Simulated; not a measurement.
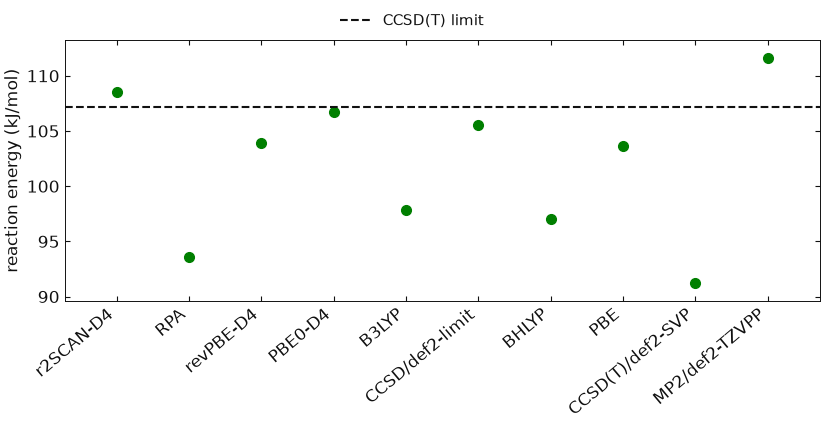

Electronic reaction energy of C₂H₆AlClS (C[S][Al]([CH3])[Cl]) + BH₂OCl (OBCl) → CH₄BClO (COBCl) + CH₄AlClS (C[S][AlH][Cl]) (SMILES in brackets) at several levels (functionals in def2-TZVPP unless a basis is named), isolated molecules at PBE0-D4 triple-zeta geometries, minima by their frequencies, no zero-point or thermal terms. The line is frozen-core CCSD(T) at the basis limit (MP2 extrapolated from triple and quadruple zeta, plus CCSD(T) less MP2 in a smaller set). RPA holds a correlation term that converges slowly with the basis, so part of the distance to the limit is basis error. No dispersion term is added to B3LYP, BHLYP and PBE. The distance of CCSD(T)/def2-SVP and MP2/def2-TZVPP to the limit includes basis error.

What do zero-point energy and temperature add?

Answer. Zero-point change −2.6 kJ/mol; at 298.15 K and 1 bar the CCSD(T) limit plus thermal terms gives an enthalpy of reaction of 103.3 and a free energy of 107.5 kJ/mol (harmonic PBE0-D4 modes, ideal gas).

What range do the values span, the line included?

Answer. From 91.2 kJ/mol (CCSD(T)/def2-SVP) to 111.6 kJ/mol (MP2/def2-TZVPP).

Note: one conformer of each flexible molecule.
